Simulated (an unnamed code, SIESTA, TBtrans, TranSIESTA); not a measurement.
# 5 layers of CaO(001) between Ta(100) leads (relaxed at zero bias, lead layers held): electron transport, part 3 of 6

Which level of theory is enough for the transmission of 5 layers of CaO(001) between Ta(100) leads (relaxed at zero bias, lead layers held)? The current runs along the third cell vector; the first and last atoms are layers of the leads.

SIESTA 5.4.2, the unnamed code, TranSIESTA 5.4.2 and TBtrans 5.4.2; PBE, numerical atomic orbitals (DZP), PseudoDojo norm-conserving files converted to PSML; other levels are named step by step (the session's first sound run).

So far. Step 3 (The same cell by plane waves): The transmission at the Fermi level is 5.1e-4. Step 4 (The electrode): SIESTA lists orbital radii in bohr. The longest on the lead's atoms, 6.78 bohr, is 3.59 Å, so two such orbitals overlap up to 7.17 Å; the nearest atoms of layers two apart are 8.63 Å apart. The projectors of the pseudopotentials let the Hamiltonian reach a little farther than the overlap.

### Step 5. The junction at zero bias, case PBE, DZP

This step: PBE, numerical atomic orbitals (DZP), PseudoDojo norm-conserving files converted to PSML; open system by non-equilibrium Green functions (TranSIESTA 5.4.2).

System of this step: 5 layers of CaO(001) between Ta(100) leads as built, then relaxed. The cell holds 23 atoms: 13 Ta, 5 O and 5 Ca. Cell: a = 3.320 Å, b = 3.320 Å, c = 34.080 Å, α = 90.0°, β = 90.0°, γ = 90.0°. Regions: left electrode layer, 4 atoms (4 Ta); scattering region, 15 atoms (5 Ta, 5 O and 5 Ca); right electrode layer, 4 atoms (4 Ta). The structure's axis is c.

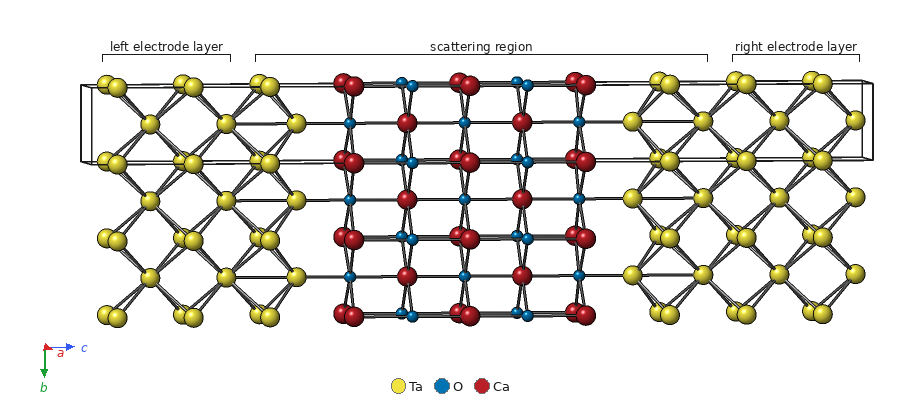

The cell of this step (tantalum yellow, oxygen blue, calcium red). 1×3×1 cells are drawn. Some periodic images of atoms are drawn too.

The scattering region is made self-consistent with the leads attached; the density comes from a contour in the complex plane, and the charge is free to flow in or out.

File DEV.fdf:

```
SystemLabel DEV
NumberOfAtoms 23
NumberOfSpecies 3
%block ChemicalSpeciesLabel
  1 73 Ta
  2 8 O
  3 20 Ca
%endblock ChemicalSpeciesLabel
LatticeConstant 1.0 Ang
%block LatticeVectors
  3.320000 0.000000 0.000000
  0.000000 3.320000 0.000000
  0.000000 0.000000 34.080000
%endblock LatticeVectors
AtomicCoordinatesFormat Ang
%block AtomicCoordinatesAndAtomicSpecies
  0.000000 0.000000 0.830000 1
  1.660000 1.660000 2.490000 1
  0.000000 0.000000 4.150000 1
  1.660000 1.660000 5.810000 1
  0.000000 -0.000000 7.484568 1
  1.660000 1.660000 8.871327 1
  1.660000 1.660000 11.204460 2
  0.000000 0.000000 11.148776 3
  0.000000 0.000000 13.694876 2
  1.660000 1.660000 13.698625 3
  1.660000 1.660000 16.207404 2
  0.000000 0.000000 16.208378 3
  0.000000 -0.000000 18.719322 2
  1.660000 1.660000 18.714918 3
  1.660000 1.660000 21.199784 2
  -0.000000 0.000000 21.256891 3
  1.660000 1.660000 23.535647 1
  0.000000 -0.000000 24.924053 1
  1.660000 1.660000 26.611900 1
  0.000000 0.000000 28.270000 1
  1.660000 1.660000 29.930000 1
  0.000000 0.000000 31.590000 1
  1.660000 1.660000 33.250000 1
%endblock AtomicCoordinatesAndAtomicSpecies
XC.Functional GGA
XC.Authors PBE
PAO.BasisSize DZP
PAO.EnergyShift 0.01 Ry
PAO.SplitNorm 0.15
Mesh.Cutoff 300 Ry
ElectronicTemperature 300 K
Spin non-polarized
MaxSCFIterations 200
SCF.MustConverge true
SCF.DM.Tolerance 0.002
SCF.H.Tolerance 0.03 eV
TS.SCF.DM.Tolerance 0.0001
TS.SCF.H.Tolerance 2.205e-04 Ry
SCF.Mixer.Method Pulay
SCF.Mixer.Weight 0.05
SCF.Mixer.History 10
WriteMullikenPop 1
%block kgrid.MonkhorstPack
  8 0 0 0.0
  0 8 0 0.0
  0 0 2 0.0
%endblock kgrid.MonkhorstPack
%block TS.Elecs
  Left
  Right
%endblock TS.Elecs
%block TS.Elec.Left
  HS ELEC.TSHS
  DM-init bulk
  chemical-potential Left
  semi-inf-direction -A3
  electrode-position 1
  bulk true
  Eta 0.0001 eV
  Out-of-core true
  tbt.Out-of-core false
%endblock TS.Elec.Left
%block TS.Elec.Right
  HS ELEC.TSHS
  DM-init bulk
  chemical-potential Right
  semi-inf-direction +A3
  electrode-position end -1
  bulk true
  Eta 0.0001 eV
  Out-of-core true
  tbt.Out-of-core false
%endblock TS.Elec.Right
%block TS.ChemPots
  Left
  Right
%endblock TS.ChemPots
%block TS.ChemPot.Left
  mu V/2
  contour.eq
    begin
      C-Left
      T-Left
    end
%endblock TS.ChemPot.Left
%block TS.Contour.C-Left
  part circle
  from -90.0 eV + V/2 to -10 kT + V/2
  points 40
  method g-legendre
%endblock TS.Contour.C-Left
%block TS.Contour.T-Left
  part tail
  from prev to inf
  points 10
  method g-fermi
%endblock TS.Contour.T-Left
%block TS.ChemPot.Right
  mu -V/2
  contour.eq
    begin
      C-Right
      T-Right
    end
%endblock TS.ChemPot.Right
%block TS.Contour.C-Right
  part circle
  from -90.0 eV - V/2 to -10 kT - V/2
  points 40
  method g-legendre
%endblock TS.Contour.C-Right
%block TS.Contour.T-Right
  part tail
  from prev to inf
  points 10
  method g-fermi
%endblock TS.Contour.T-Right
TS.Elecs.Neglect.Principal true
TS.Contours.Eq.Pole 2.5 eV
%block TS.Contours.nEq
  neq
%endblock TS.Contours.nEq
%block TS.Contour.nEq.neq
  part line
  from -|V|/2 - 5 kT to |V|/2 + 5 kT
  delta 0.02 eV
  method mid-rule
%endblock TS.Contour.nEq.neq
Diag.ParallelOverK true
SaveElectrostaticPotential true
DM.UseSaveDM true
SolutionMethod transiesta
TS.Voltage 0 eV
TS.SCF.dQ.Converge false
TS.Contours.nEq.Eta 0.005 eV
```

The run is started by

```bash
$ OMP_NUM_THREADS=1 mpirun -n 4 siesta DEV.fdf > dzp.scf0.out
```

Log:

```text
[set-up: chosen lines alone; mixer, timer, moment and ruler lines and repeats of a warning are left out throughout]
                           *  WELCOME TO SIESTA  *
reinit: Reading from file DEV.fdf
reinit: System Label: DEV
Semicore shell(s) with  8 electrons included in the valence for Ta
Semicore shell(s) with  8 electrons included in the valence for Ca
# WARNING: This information might be incomplete!
siesta: System type = bulk
initatomlists: Number of atoms, orbitals, and projectors:     23   357   571
redata: Spin configuration                          = none
redata: Mesh Cutoff                                 =   300.0000 Ry
redata: Max. number of SCF Iter                     =      200
Total number of electrons:   249.000000
siesta: k-grid: Number of k-points = 77
Electrode: Left has very few k-points in the semi-infinite direction, at least 20 is recommended.
ts: Voltage                                         =    0.0000 Volts
ts: Electronic temperature                          =  300.000000 K
ts: Solution method                                 =    BTD
ts:           >> Electrodes <<
ts: >> Left
ts:   Semi-infinite direction for electrode         = negative wrt. E3
ts:   Chemical shift                                =    0.000000 eV
ts:   Electronic temperature                        =  300.000000 K
ts:   Bulk H, S in electrode region                 =    T
ts: >> Right
ts:   Semi-infinite direction for electrode         = positive wrt. E3
ts:   Chemical shift                                =    0.000000 eV
ts:   Electronic temperature                        =  300.000000 K
ts:   Bulk H, S in electrode region                 =    T
ts:            >> Residual contour <<
ts:    Number of poles                              =   16
ts:          >> Equilibrium contour <<
 Left principal cell is perfect!
 Right principal cell is perfect!
Attempting to read DM, EDM from TSDE file... Failed...
Attempting to read DM from file... Failed...
transiesta: Initialization run using siesta
InitMesh: MESH = 36 x 36 x 360 = 466560
InitMesh: Mesh cutoff (required, used) =   300.000   308.395 Ry
[...]
iscf     Eharris(eV)        E_KS(eV)     FreeEng(eV)     dDmax    Ef(eV) dHmax(eV)
   scf:    1   -30410.384149   -30507.958239   -30507.995934  1.400602 -2.835580 51.394165
   scf:    2   -30365.641304   -30474.376069   -30474.409603  0.163453 -2.606129 93.555299
   scf:    3   -30442.742627   -30511.275023   -30511.303271  0.254069 -3.054992 52.033231
   scf:    4   -30380.772402   -30484.040283   -30484.068789  0.129534 -2.986516 65.308803
   scf:    5   -30528.192599   -30527.676492   -30527.712994  0.100815 -2.928638 22.456326
   scf:    6   -30535.264081   -30532.084973   -30532.121346  0.054168 -2.978207  8.549748
   scf:    7   -30539.189461   -30537.587590   -30537.624369  0.167974 -3.238044 11.118135
   scf:    8   -30539.413097   -30538.857437   -30538.893995  0.049394 -3.317791 11.055580
   scf:    9   -30539.979920   -30539.556256   -30539.591628  0.033875 -3.375744  7.544572
   scf:   10   -30538.419949   -30539.450534   -30539.486876  0.065176 -3.537808 10.549165
   scf:   11   -30539.997711   -30540.265532   -30540.300631  0.047937 -3.597488  2.542059
   scf:   12   -30540.236515   -30540.307319   -30540.343044  0.011913 -3.602456  1.277695
   scf:   13   -30540.368334   -30540.350941   -30540.387487  0.014554 -3.636789  1.526528
   scf:   14   -30540.366670   -30540.365981   -30540.402332  0.004906 -3.640835  0.321028
   scf:   15   -30540.360715   -30540.366956   -30540.403786  0.006759 -3.655120  0.750877
   scf:   16   -30540.371543   -30540.370684   -30540.407425  0.001792 -3.655253  0.146543
   scf:   17   -30540.370982   -30540.370919   -30540.407699  0.001558 -3.659361  0.182397
   scf:   18   -30540.371306   -30540.371205   -30540.407913  0.001174 -3.659108  0.031004
   scf:   19   -30540.371438   -30540.371331   -30540.408050  0.000826 -3.660348  0.025996
SCF Convergence by DM+H criterion
max |DM_out - DM_in|         :     0.0008260371
max |H_out - H_in|      (eV) :     0.0259957040
SCF cycle converged after 19 iterations
[...]
*  WELCOME TO TRANSIESTA  *
[...]
transiesta: Initializing bulk DM in electrodes.
[...]
transiesta: Charge distribution, target =    249.00000
Total charge                  [Q]  :    248.94982
Device                        [D]  :    143.02373
Left                          [E1] :    49.98545
Left                 / device [C1] :     1.91597
Right                         [E2] :    49.98545
Right                / device [C2] :     2.02467
Other                         [O]  :      2.01455
Excess charge                [dQ]  : -5.01790E-02
ts-q:         D        E1        C1        E2        C2         dQ
ts-q:   143.787    49.985     1.103    49.985     2.160  0.360E-01
[...]
iscf     Eharris(eV)        E_KS(eV)     FreeEng(eV)     dDmax    Ef(eV) dHmax(eV)
ts-scf:    1   -35230.499472   -35237.625849   -35237.625849  0.229507 -3.660348 13.318926
ts-q:   365.537    49.985     1.930    49.985  -443.530 -0.223E+03
ts-scf:    2  2903223.874384   994219.589523   994219.589523374.508250 -3.660348**********
[... further lines left out ...]
ts-q:   143.431    49.985     1.527    49.985     2.041 -0.148E-01
ts-scf:   20   -35242.253499   -35242.462087   -35242.462087  0.004035 -3.660348  0.526185
ts-q:   143.446    49.985     1.522    49.985     2.051  0.388E-02
ts-scf:   21   -35242.966810   -35242.729127   -35242.729127  0.014275 -3.660348  0.900258
ts-q:   143.441    49.985     1.534    49.985     2.044  0.394E-02
ts-scf:   22   -35242.813295   -35242.780306   -35242.780306  0.006114 -3.660348  0.208212
ts-q:   143.439    49.985     1.526    49.985     2.044 -0.585E-02
ts-scf:   23   -35242.505750   -35242.644140   -35242.644140  0.002933 -3.660348  0.231208
ts-q:   143.441    49.985     1.530    49.985     2.043 -0.269E-03
ts-scf:   24   -35242.820751   -35242.732983   -35242.732983  0.001254 -3.660348  0.022646
ts-q:   143.441    49.985     1.531    49.985     2.043  0.639E-04
ts-scf:   25   -35242.751259   -35242.742129   -35242.742129  0.000264 -3.660348  0.017252
ts-q:   143.441    49.985     1.531    49.985     2.043  0.264E-03
ts-scf:   26   -35242.757813   -35242.749976   -35242.749976  0.000327 -3.660348  0.015535
ts-q:   143.441    49.985     1.531    49.985     2.043  0.108E-02
ts-scf:   27   -35242.806746   -35242.778380   -35242.778380  0.000632 -3.660348  0.006668
ts-q:   143.442    49.985     1.531    49.985     2.043  0.994E-03
ts-scf:   28   -35242.788121   -35242.783252   -35242.783252  0.000294 -3.660348  0.020470
ts-q:   143.442    49.985     1.531    49.985     2.043  0.846E-03
ts-scf:   29   -35242.777683   -35242.780465   -35242.780465  0.000087 -3.660348  0.013612
ts-q:   143.442    49.985     1.531    49.985     2.043  0.728E-03
ts-scf:   30   -35242.767097   -35242.773779   -35242.773779  0.000283 -3.660348  0.001577
ts-q:   143.442    49.985     1.531    49.985     2.042  0.669E-03
ts-scf:   31   -35242.771189   -35242.772483   -35242.772483  0.000019 -3.660348  0.002176
SCF Convergence by DM+H criterion
max |DM_out - DM_in|         :     0.0000190207
max |H_out - H_in|      (eV) :     0.0021761382
     Q(TS) - Q(dev)          :     0.0006690920
SCF cycle converged after 31 iterations
[...]
siesta: E_KS(eV) =           -30540.1534
[...]
Max    1.331592    constrained
[...]
Max    1.331592    constrained
[...]
transiesta: Charge distribution, target =    249.00000
Total charge                  [Q]  :    249.00067
Device                        [D]  :    143.44190
Left                          [E1] :    49.98545
Left                 / device [C1] :     1.53086
Right                         [E2] :    49.98545
Right                / device [C2] :     2.04246
Other                         [O]  :      2.01455
Excess charge                [dQ]  :  6.69092E-04
[...]
siesta: Final energy (eV):
siesta:  Band Struct. =   -6933.869398
siesta:       Kinetic =    9382.416562
siesta:       Hartree =    7492.611498
siesta:         Edftu =       0.000000
siesta:       Eso     =       0.000000
siesta:    Ext. field =       0.000000
siesta:         Exch. =   -6347.496870
siesta:         Corr. =    -464.478834
siesta:     Bulk bias =       0.000000
siesta:   Exch.-corr. =   -6811.975704
siesta:  Ion-electron =  -26101.381775
siesta:       Ion-ion =  -14501.823945
siesta:       Ekinion =       0.000000
siesta: D3 dispersion =       0.000000
siesta:         Total =  -30540.153365
ts:         E-dN  =       0.000000
ts:     Band Stru =   -3803.994504
ts:       Kinetic =    5684.039694
ts:      Ion-elec =  -27105.624026
ts:         Total =  -35242.772483
siesta:         Fermi =      -3.660348
siesta: Atomic forces (eV/Ang):
siesta:      1    0.000000   -0.000000   -0.000974
siesta:      2    0.000000   -0.000000    0.080380
siesta:      3    0.000003   -0.000005   -0.134230
siesta:      4   -0.000002    0.000006    0.244599
siesta:      5   -0.000000   -0.000001    0.718866
siesta:      6   -0.000000    0.000000   -1.331592
siesta:      7    0.000000   -0.000000    0.028747
siesta:      8   -0.000000    0.000000    0.000768
siesta:      9    0.000000   -0.000000    0.009422
siesta:     10   -0.000000    0.000000   -0.020064
siesta:     11    0.000000   -0.000000   -0.000694
siesta:     12   -0.000000    0.000000   -0.014515
siesta:     13    0.000000   -0.000000   -0.018271
siesta:     14   -0.000000    0.000000    0.006129
siesta:     15    0.000000   -0.000000    0.010242
siesta:     16   -0.000000    0.000000    0.031091
siesta:     17   -0.000000    0.000000    0.063823
siesta:     18    0.000000   -0.000000   -0.073747
siesta:     19   -0.000001   -0.000002    0.631737
siesta:     20   -0.000001    0.000002   -0.203048
siesta:     21    0.000001   -0.000000   -0.001508
siesta:     22    0.000000    0.000000   -0.015199
siesta:     23   -0.000000   -0.000000   -0.008199
siesta: ----------------------------------------
siesta:    Tot    0.000000    0.000000    0.003762
[...]
WARNING: BASIS_ENTHALPY and BASIS_HARRIS_ENTHALPY files are deprecated. They will be removed in future releases.
[...]
Mulliken Atomic Populations:
Atom #   charge [q] valence [e]  Species
     1    -0.000000   13.000000  Ta
     2    -0.000253   13.000253  Ta
     3    -0.001664   13.001664  Ta
     4     0.243765   12.756235  Ta
     5    -0.253143   13.253143  Ta
     6    -0.069333   13.069333  Ta
     7    -0.896929    6.896929  O
     8     0.930589    9.069411  Ca
     9    -1.026460    7.026460  O
    10     1.071936    8.928064  Ca
    11    -1.031176    7.031176  O
    12     1.033138    8.966862  Ca
    13    -1.028000    7.028000  O
    14     1.073647    8.926353  Ca
    15    -0.896075    6.896075  O
    16     0.932005    9.067995  Ca
    17     0.004513   12.995487  Ta
    18    -0.095473   13.095473  Ta
    19     0.022199   12.977801  Ta
    20    -0.014336   13.014336  Ta
    21     0.000475   12.999525  Ta
    22    -0.000096   13.000096  Ta
    23    -0.000000   13.000000  Ta
--------------------
 Total    -0.000669
[...]
Job completed
Job completed
```

This step gave:

```
orbitals                         : 357
excess charge of the open region : 6.69e-4 e
```

The potential energy less E_F, planar mean oscillates, so the rows of the table below give means over windows of 2.5 Å about each position, cut where the curve ends. Its first 14 maxima inside the range that stand out by 2 % of the span (Å: eV): 1.7: -7.00, 3.3: -6.92, 5.0: -7.00, 6.6: -6.69, 8.1: -11.9, 10.0: -2.48, 12.4: -2.20, 15.0: -2.37, 17.4: -2.40, 20.0: -2.22, 22.4: -2.53, 24.2: -12.0, 25.8: -6.83, 27.4: -7.23. Its first 14 minima: 0.8: -20.0, 2.5: -20.3, 4.2: -20.3, 5.8: -20.5, 7.5: -20.4, 8.9: -20.9, 11.2: -23.6, 13.7: -23.7, 16.3: -23.4, 18.7: -23.7, 21.3: -23.3, 23.6: -21.0, 24.9: -20.7, 26.6: -20.4.

Electrostatic, planar mean. Table of potential energy less E_F, planar mean by z; means over each step:

| z (Å) | potential energy less E_F, planar mean (eV) |
| --- | --- |
| 0.0 | -14.7 |
| 2.5 | -12.0 |
| 5.0 | -14.8 |
| 7.5 | -13.9 |
| 10.0 | -11.2 |
| 12.5 | -9.65 |
| 15.0 | -9.89 |
| 17.5 | -9.95 |
| 20.0 | -9.69 |
| 22.5 | -11.1 |
| 25.0 | -13.7 |
| 27.5 | -14.7 |
| 30.0 | -12.1 |
| 32.5 | -14.7 |

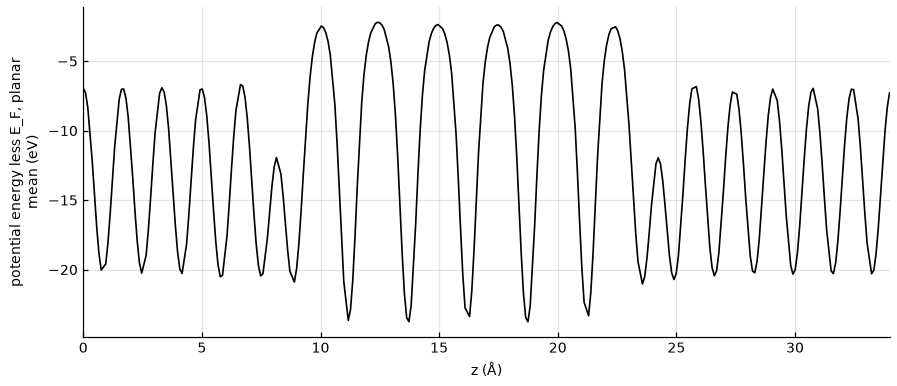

Potential energy less E_F, planar mean against z.

The open region is not held to a fixed charge; it ends 6.7e-4 electron over neutrality, which is small. The largest force on an atom between the electrode layers and over 3 Å from them is 1.3 eV/Å.

(Part 3 of 6 ends here.)

[Logs are printed without paths, hosts, clocks, repeated set-up lines and the standing remarks that a program may print on its own settings, such as how far it seeks lower states.]

[Hosts, paths, dates, database ids (printed as entryN), source tags and the programs' standing remarks are cut or masked in the printed files.]

[The hand estimate by Mott's formula is printed only where it lies within 25 % of the full integral.]
